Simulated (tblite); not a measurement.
# C4H7FO2S: geometry relaxation

- system: C4H7FO2S, SMILES O=S1(=O)CC[C@@H]1CF
- method: GFN2-xTB geometry optimisation, gas phase (tblite 0.8.0)

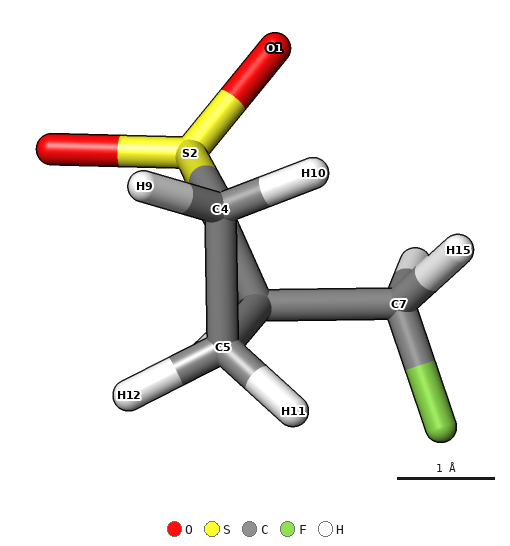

**Figure 1.** The structure as given in the input (stick view, seen at a tilt; atoms are numbered from 1 in the order of the input).

**Input file**
```
{"job": {"xc": "GFN2-xTB", "basis": "xTB", "kind": "relax"}, "charge": 0, "multiplicity": 1}
O      0.490800    -0.008700     2.305200
S      1.060100    -0.164700     0.981700
O      2.374400    -0.770400     0.778500
C      0.832700     1.279100    -0.015300
C      0.302400     0.390200    -1.149300
C     -0.129100    -0.744700    -0.191700
C     -1.556300    -0.717200     0.283600
F     -2.346200    -0.973500    -0.783200
H      1.760900     1.812500    -0.222500
H      0.092200     1.957700     0.424500
H     -0.505200     0.840200    -1.746800
H      1.086600     0.080500    -1.855700
H      0.131700    -1.736800    -0.561500
H     -1.740900    -1.495000     1.034100
H     -1.858600     0.258800     0.696400
```

The first line tells a small driver script what to run in tblite; the rest is the geometry in Å.

Launch command:
```bash
OMP_NUM_THREADS=1 python <driver script> task.json out
```

**Log**
```
step      E/eV     max force
  0    -767.48392    1.807
  1    -767.59483    0.938
  2    -767.63804    0.594
  3    -767.69622    0.353
  4    -767.70778    0.384
  5    -767.72144    0.250
  6    -767.72842    0.234
  7    -767.73428    0.176
  8    -767.73750    0.123
  9    -767.73910    0.085
 10    -767.73990    0.068
 11    -767.74068    0.075
 12    -767.74153    0.103
 13    -767.74235    0.095
 14    -767.74315    0.075
 15    -767.74406    0.083
 16    -767.74506    0.072
 17    -767.74595    0.074
 18    -767.74661    0.067
 19    -767.74720    0.072
 20    -767.74790    0.075
 21    -767.74871    0.063
 22    -767.74946    0.057
 23    -767.75003    0.049
 24    -767.75043    0.042
 25    -767.75071    0.039
 26    -767.75071    0.039
 27    -767.75081    0.035
 28    -767.75104    0.031
 29    -767.75114    0.032
 30    -767.75136    0.036
 31    -767.75152    0.030
 32    -767.75163    0.030
 33    -767.75174    0.035
 34    -767.75189    0.044
 35    -767.75208    0.047
 36    -767.75228    0.042
 37    -767.75249    0.041
 38    -767.75270    0.044
 39    -767.75292    0.041
 40    -767.75312    0.032
 41    -767.75330    0.033
 42    -767.75346    0.033
 43    -767.75362    0.037
 44    -767.75378    0.035
 45    -767.75396    0.032
 46    -767.75417    0.034
 47    -767.75438    0.042
 48    -767.75456    0.041
 49    -767.75471    0.038
 50    -767.75489    0.036
 51    -767.75510    0.038
 52    -767.75534    0.045
 53    -767.75557    0.043
 54    -767.75578    0.031
 55    -767.75597    0.036
 56    -767.75615    0.030
 57    -767.75631    0.027
 58    -767.75643    0.028
 59    -767.75653    0.023
 60    -767.75662    0.020
 61    -767.75668    0.018
 62    -767.75671    0.019
 63    -767.75674    0.019
 64    -767.75676    0.013
 65    -767.75677    0.007
 66    -767.75678    0.007
 67    -767.75678    0.006
 68    -767.75679    0.006
 69    -767.75679    0.005
 70    -767.75680    0.005
 71    -767.75680    0.005
 72    -767.75681    0.005
 73    -767.75681    0.004
 74    -767.75681    0.003
```

**Trajectory as extended XYZ (Å, eV, eV/Å), 12 frames, from step=0 to step=74**
```
15
Properties=species:S:1:pos:R:3:forces:R:3 step=0 energy=-767.48392
O     0.4908   -0.0087    2.3052    0.6690  -0.3460  -0.4090
S     1.0601   -0.1647    0.9817    1.0250  -0.3170   1.4540
O     2.3744   -0.7704    0.7785   -1.4470   0.5920   0.5160
C     0.8327    1.2791   -0.0153    0.6490   1.4550  -0.7990
C     0.3024    0.3902   -1.1493   -0.3630   0.2330   0.3090
C    -0.1291   -0.7447   -0.1917    0.0170  -1.1680  -1.3340
C    -1.5563   -0.7172    0.2836    0.2260   0.2720   0.5220
F    -2.3462   -0.9735   -0.7832   -0.7220  -0.1320  -0.5100
H     1.7609    1.8125   -0.2225   -0.1900   0.1270  -0.0970
H     0.0922    1.9577    0.4245    0.2350  -0.3040  -0.1700
H    -0.5052    0.8402   -1.7468    0.1090  -0.1940   0.3270
H     1.0866    0.0805   -1.8557   -0.1650   0.0040   0.4790
H     0.1317   -1.7368   -0.5615   -0.2250  -0.1060  -0.1360
H    -1.7409   -1.4950    1.0341    0.0370   0.0420  -0.0300
H    -1.8586    0.2588    0.6964    0.1460  -0.1590  -0.1230
15
Properties=species:S:1:pos:R:3:forces:R:3 step=6 energy=-767.72842
O     0.5388   -0.0384    2.3459   -0.1460   0.0620   0.0960
S     1.0547   -0.1506    1.0148    0.1520  -0.0860  -0.0180
O     2.3400   -0.7560    0.8446    0.0900  -0.0360   0.0300
C     0.8646    1.3250   -0.0448   -0.0760  -0.0260   0.0220
C     0.2934    0.3985   -1.1260    0.0430  -0.0230   0.0750
C    -0.1272   -0.7866   -0.2356   -0.0160   0.0510  -0.0950
C    -1.5540   -0.7297    0.2604    0.0880   0.0070   0.0870
F    -2.4163   -0.9742   -0.7791   -0.1160  -0.0310  -0.0470
H     1.7785    1.8712   -0.2705   -0.2100  -0.0880  -0.0560
H     0.1109    1.9634    0.4061    0.1050   0.0770  -0.0530
H    -0.5239    0.8277   -1.7095    0.0340  -0.0420   0.0940
H     1.0828    0.0817   -1.8039    0.0190   0.0130  -0.0370
H     0.1081   -1.7808   -0.6185   -0.0200   0.1470  -0.0580
H    -1.7328   -1.4905    1.0232   -0.0240  -0.0940   0.0100
H    -1.8219    0.2473    0.6710    0.0770   0.0700  -0.0500
15
Properties=species:S:1:pos:R:3:forces:R:3 step=13 energy=-767.74235
O     0.5190   -0.0344    2.3437   -0.0690   0.0110   0.0150
S     1.0595   -0.1580    1.0216    0.0000  -0.0320   0.0260
O     2.3499   -0.7606    0.8748    0.0040   0.0170   0.0120
C     0.8584    1.3208   -0.0405    0.0220  -0.0070   0.0140
C     0.2939    0.3959   -1.1169   -0.0250   0.0060  -0.0300
C    -0.1238   -0.7922   -0.2414    0.0040   0.0070  -0.0210
C    -1.5484   -0.7320    0.2635    0.0410  -0.0200   0.0050
F    -2.4281   -0.9756   -0.7664   -0.0100   0.0110  -0.0330
H     1.7601    1.8617   -0.2985    0.0260  -0.0040   0.0020
H     0.1233    1.9841    0.4032    0.0230  -0.0170   0.0010
H    -0.5259    0.8221   -1.6902   -0.0840   0.0260  -0.0350
H     1.0815    0.0910   -1.8023    0.0240   0.0000  -0.0280
H     0.1071   -1.7721   -0.6546   -0.0130   0.0180   0.0160
H    -1.7328   -1.4993    1.0206    0.0210   0.0270   0.0410
H    -1.7982    0.2566    0.6614    0.0360  -0.0440   0.0140
15
Properties=species:S:1:pos:R:3:forces:R:3 step=20 energy=-767.74790
O     0.4641   -0.0322    2.3273   -0.0120   0.0090  -0.0200
S     1.0482   -0.1606    1.0233   -0.0010  -0.0260  -0.0010
O     2.3473   -0.7543    0.9202   -0.0210   0.0050   0.0080
C     0.8623    1.3149   -0.0465    0.0190   0.0220   0.0440
C     0.2831    0.4022   -1.1246    0.0010  -0.0440   0.0070
C    -0.1163   -0.7965   -0.2560    0.0030  -0.0340   0.0360
C    -1.5334   -0.7388    0.2663    0.0230   0.0220   0.0230
F    -2.4222   -0.9716   -0.7578   -0.0360  -0.0120   0.0280
H     1.7702    1.8412   -0.3098    0.0500   0.0160   0.0100
H     0.1444    1.9870    0.4077   -0.0300   0.0340  -0.0110
H    -0.5506    0.8246   -1.6837   -0.0150   0.0290   0.0010
H     1.0670    0.1095   -1.8188    0.0020  -0.0110  -0.0740
H     0.1102   -1.7725   -0.6779    0.0120  -0.0050   0.0080
H    -1.7147   -1.4947    1.0366    0.0280  -0.0220  -0.0570
H    -1.7641    0.2497    0.6718   -0.0230   0.0180  -0.0030
15
Properties=species:S:1:pos:R:3:forces:R:3 step=26 energy=-767.75071
O     0.4275   -0.0298    2.3155    0.0110   0.0080   0.0130
S     1.0391   -0.1618    1.0249   -0.0060   0.0200   0.0000
O     2.3415   -0.7510    0.9493   -0.0030  -0.0170   0.0060
C     0.8698    1.3136   -0.0482   -0.0030  -0.0110  -0.0210
C     0.2824    0.4028   -1.1301    0.0040   0.0260  -0.0010
C    -0.1111   -0.8000   -0.2632    0.0010   0.0190  -0.0140
C    -1.5245   -0.7393    0.2681   -0.0100  -0.0170  -0.0110
F    -2.4299   -0.9719   -0.7422    0.0060   0.0070   0.0060
H     1.7861    1.8324   -0.3050   -0.0060  -0.0280   0.0030
H     0.1549    1.9948    0.4011    0.0080  -0.0030  -0.0380
H    -0.5625    0.8304   -1.6711    0.0150   0.0160   0.0200
H     1.0503    0.1181   -1.8486   -0.0130   0.0070   0.0220
H     0.1150   -1.7770   -0.6829    0.0130   0.0060  -0.0040
H    -1.6926   -1.5025    1.0324   -0.0020  -0.0080   0.0130
H    -1.7504    0.2491    0.6782   -0.0140  -0.0250   0.0030
15
Properties=species:S:1:pos:R:3:forces:R:3 step=33 energy=-767.75174
O     0.4311   -0.0234    2.3196   -0.0120   0.0040   0.0000
S     1.0372   -0.1603    1.0268   -0.0090   0.0210   0.0000
O     2.3365   -0.7562    0.9503    0.0040  -0.0040  -0.0040
C     0.8723    1.3134   -0.0494    0.0030   0.0040  -0.0120
C     0.2813    0.4052   -1.1294    0.0100   0.0170   0.0050
C    -0.1128   -0.7977   -0.2627    0.0000   0.0130  -0.0120
C    -1.5267   -0.7446    0.2681   -0.0040  -0.0010  -0.0010
F    -2.4313   -0.9739   -0.7430    0.0000  -0.0140   0.0060
H     1.7927    1.8238   -0.3064   -0.0030  -0.0030   0.0060
H     0.1557    2.0002    0.3877    0.0330   0.0080   0.0090
H    -0.5616    0.8416   -1.6666    0.0120  -0.0170   0.0070
H     1.0490    0.1194   -1.8470   -0.0230  -0.0030  -0.0050
H     0.1216   -1.7717   -0.6848   -0.0060  -0.0060   0.0090
H    -1.6922   -1.5084    1.0327   -0.0030  -0.0200  -0.0140
H    -1.7572    0.2407    0.6822   -0.0030   0.0000   0.0060
15
Properties=species:S:1:pos:R:3:forces:R:3 step=40 energy=-767.75312
O     0.4268   -0.0058    2.3220   -0.0210   0.0110  -0.0010
S     1.0308   -0.1513    1.0294    0.0230  -0.0170   0.0040
O     2.3234   -0.7616    0.9526    0.0170   0.0040   0.0170
C     0.8854    1.3179   -0.0533    0.0040   0.0050  -0.0020
C     0.2796    0.4127   -1.1276   -0.0120   0.0060  -0.0060
C    -0.1169   -0.7891   -0.2602   -0.0090  -0.0140   0.0010
C    -1.5318   -0.7569    0.2672   -0.0290   0.0010   0.0010
F    -2.4360   -0.9882   -0.7441    0.0150   0.0070  -0.0190
H     1.8151    1.8108   -0.3087    0.0200  -0.0090  -0.0230
H     0.1843    2.0230    0.3784   -0.0050   0.0010   0.0170
H    -0.5633    0.8543   -1.6581   -0.0250   0.0070   0.0000
H     1.0349    0.1184   -1.8543    0.0040   0.0100   0.0020
H     0.1272   -1.7619   -0.6781    0.0150  -0.0210  -0.0120
H    -1.6897   -1.5344    1.0196    0.0120  -0.0030   0.0120
H    -1.7741    0.2200    0.6932   -0.0090   0.0120   0.0080
15
Properties=species:S:1:pos:R:3:forces:R:3 step=47 energy=-767.75438
O     0.4132    0.0157    2.3161   -0.0050   0.0030   0.0140
S     1.0296   -0.1453    1.0312    0.0070  -0.0170   0.0090
O     2.3202   -0.7632    0.9720   -0.0190   0.0060   0.0110
C     0.8994    1.3200   -0.0584    0.0050  -0.0090   0.0120
C     0.2706    0.4209   -1.1243   -0.0020  -0.0130  -0.0120
C    -0.1193   -0.7849   -0.2585    0.0100  -0.0020   0.0280
C    -1.5370   -0.7679    0.2668    0.0070  -0.0090  -0.0070
F    -2.4318   -0.9973   -0.7538    0.0080   0.0030   0.0120
H     1.8385    1.7884   -0.3264    0.0020   0.0090  -0.0070
H     0.2182    2.0404    0.3797   -0.0030   0.0060  -0.0030
H    -0.5768    0.8665   -1.6442   -0.0250   0.0120   0.0130
H     1.0164    0.1270   -1.8600    0.0050  -0.0040  -0.0330
H     0.1358   -1.7563   -0.6767   -0.0110   0.0200  -0.0050
H    -1.6861   -1.5570    1.0099   -0.0110   0.0120  -0.0080
H    -1.7953    0.2010    0.7047    0.0310  -0.0180  -0.0220
15
Properties=species:S:1:pos:R:3:forces:R:3 step=53 energy=-767.75557
O     0.3960    0.0396    2.3164    0.0140  -0.0030  -0.0250
S     1.0268   -0.1394    1.0402   -0.0180   0.0070  -0.0250
O     2.3133   -0.7668    1.0022   -0.0110  -0.0020   0.0120
C     0.9156    1.3188   -0.0633    0.0030   0.0020  -0.0030
C     0.2615    0.4275   -1.1217   -0.0090  -0.0040   0.0190
C    -0.1166   -0.7820   -0.2540    0.0020  -0.0140  -0.0170
C    -1.5366   -0.7823    0.2642    0.0120   0.0090  -0.0040
F    -2.4231   -1.0067   -0.7639   -0.0070   0.0050  -0.0030
H     1.8601    1.7662   -0.3483    0.0070   0.0070   0.0280
H     0.2538    2.0572    0.3756    0.0020  -0.0020  -0.0160
H    -0.5987    0.8819   -1.6146    0.0100  -0.0090   0.0130
H     0.9880    0.1377   -1.8805   -0.0400   0.0080   0.0140
H     0.1438   -1.7469   -0.6811    0.0230  -0.0230   0.0110
H    -1.6893   -1.5784    0.9987    0.0130   0.0080  -0.0050
H    -1.7989    0.1816    0.7082   -0.0010   0.0120   0.0010
15
Properties=species:S:1:pos:R:3:forces:R:3 step=60 energy=-767.75662
O     0.3745    0.0701    2.3094   -0.0060  -0.0070   0.0050
S     1.0211   -0.1323    1.0453   -0.0130   0.0150   0.0040
O     2.3012   -0.7733    1.0370    0.0050   0.0000  -0.0080
C     0.9354    1.3174   -0.0698   -0.0050   0.0020  -0.0090
C     0.2478    0.4357   -1.1162    0.0070   0.0050  -0.0040
C    -0.1128   -0.7819   -0.2521   -0.0020   0.0100  -0.0170
C    -1.5347   -0.7976    0.2587   -0.0010   0.0000   0.0050
F    -2.4163   -1.0151   -0.7751   -0.0040   0.0000  -0.0110
H     1.8906    1.7386   -0.3602    0.0010  -0.0180   0.0010
H     0.2971    2.0797    0.3627   -0.0020  -0.0080   0.0050
H    -0.6263    0.8997   -1.5741    0.0030  -0.0090   0.0060
H     0.9428    0.1520   -1.9045    0.0040   0.0070  -0.0070
H     0.1653   -1.7429   -0.6781    0.0070   0.0010   0.0090
H    -1.6858   -1.6021    0.9831    0.0020  -0.0130   0.0150
H    -1.8043    0.1598    0.7120    0.0040   0.0140   0.0050
15
Properties=species:S:1:pos:R:3:forces:R:3 step=67 energy=-767.75678
O     0.3695    0.0728    2.3091   -0.0040  -0.0020   0.0020
S     1.0184   -0.1304    1.0461    0.0000   0.0010   0.0040
O     2.2980   -0.7725    1.0400    0.0050   0.0000  -0.0010
C     0.9376    1.3170   -0.0712   -0.0020  -0.0010   0.0000
C     0.2464    0.4371   -1.1167   -0.0010   0.0010   0.0010
C    -0.1123   -0.7811   -0.2526    0.0010   0.0000  -0.0040
C    -1.5343   -0.7995    0.2582    0.0010   0.0000   0.0000
F    -2.4154   -1.0156   -0.7765   -0.0030  -0.0010  -0.0010
H     1.8962    1.7301   -0.3613   -0.0030  -0.0020   0.0010
H     0.3027    2.0821    0.3612    0.0040   0.0040  -0.0030
H    -0.6309    0.9011   -1.5679    0.0000   0.0000  -0.0030
H     0.9371    0.1567   -1.9101   -0.0010   0.0010   0.0020
H     0.1709   -1.7420   -0.6751    0.0000  -0.0030  -0.0020
H    -1.6842   -1.6055    0.9818    0.0000  -0.0010   0.0020
H    -1.8039    0.1576    0.7131    0.0020   0.0020   0.0020
15
Properties=species:S:1:pos:R:3:forces:R:3 step=74 energy=-767.75681
O     0.3675    0.0711    2.3093   -0.0030   0.0000   0.0000
S     1.0174   -0.1304    1.0466    0.0000   0.0010   0.0000
O     2.2981   -0.7707    1.0409    0.0000   0.0010  -0.0010
C     0.9371    1.3171   -0.0710    0.0010   0.0010  -0.0010
C     0.2458    0.4374   -1.1166    0.0000   0.0000   0.0000
C    -0.1122   -0.7815   -0.2533    0.0010   0.0000   0.0010
C    -1.5340   -0.8000    0.2582    0.0010   0.0000   0.0000
F    -2.4162   -1.0154   -0.7758    0.0000   0.0000   0.0020
H     1.8968    1.7273   -0.3612    0.0030   0.0000   0.0010
H     0.3045    2.0852    0.3596   -0.0010  -0.0020  -0.0010
H    -0.6315    0.9011   -1.5680   -0.0010   0.0000   0.0010
H     0.9366    0.1579   -1.9102    0.0010  -0.0010   0.0010
H     0.1714   -1.7424   -0.6758   -0.0010   0.0000  -0.0020
H    -1.6835   -1.6060    0.9820    0.0000   0.0010  -0.0010
H    -1.8022    0.1574    0.7135   -0.0010  -0.0010   0.0010
```

**Key numbers**

```json
{"quantity": "outcome", "value": "converged"}
{"quantity": "total energy", "value": "−767.7568 eV"}
{"quantity": "hardware", "value": "1 CPU thread, shared host"}
{"quantity": "peak memory", "value": "1 GiB"}
```

Run time: the GFN2-xTB geometry optimisation behind this (15 atoms in its input) took 0.44 s of wall time on one thread of Arm Neoverse V1. The machine was shared, so the time is rough.
